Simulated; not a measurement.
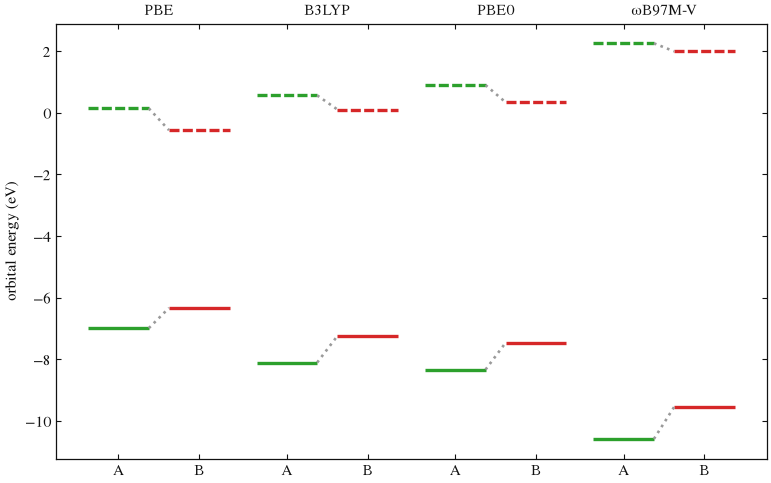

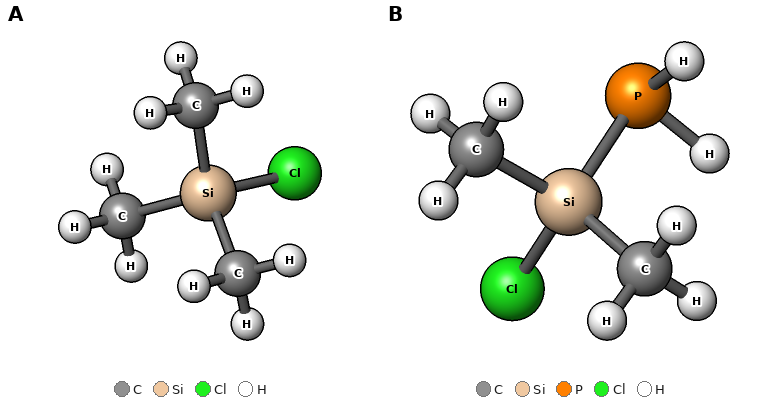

One change: A, C₃H₉ClSi (SMILES C[Si](C)(C)Cl), becomes B, C₂H₈ClPSi (SMILES C[Si](C)(P)Cl). CH₃ on Si is replaced by PH₂. HOMO (solid) and LUMO (dashed) computed in def2-TZVPP at PBE0-D4/def2-TZVP geometries, both minima by their frequencies, gas phase. Empty levels above zero depend strongly on the basis.

> What does the change do to HOMO and LUMO?

PBE: the HOMO rises by 0.66 eV, the LUMO falls by 0.71 eV, and the separation goes from 7.13 to 5.77 eV. B3LYP: the HOMO rises by 0.86 eV, the LUMO falls by 0.46 eV, and the separation goes from 8.67 to 7.35 eV. PBE0: the HOMO rises by 0.88 eV, the LUMO falls by 0.56 eV, and the separation goes from 9.23 to 7.79 eV. ωB97M-V: the HOMO rises by 1.04 eV, the LUMO falls by 0.26 eV, and the separation goes from 12.84 to 11.54 eV.

> Do the functionals agree on the effect?

They agree on the direction for both levels; the HOMO shift lies between 0.66 and 1.04 eV and the LUMO shift between −0.71 and −0.26 eV, while the separations themselves differ by up to 5.8 eV between functionals.
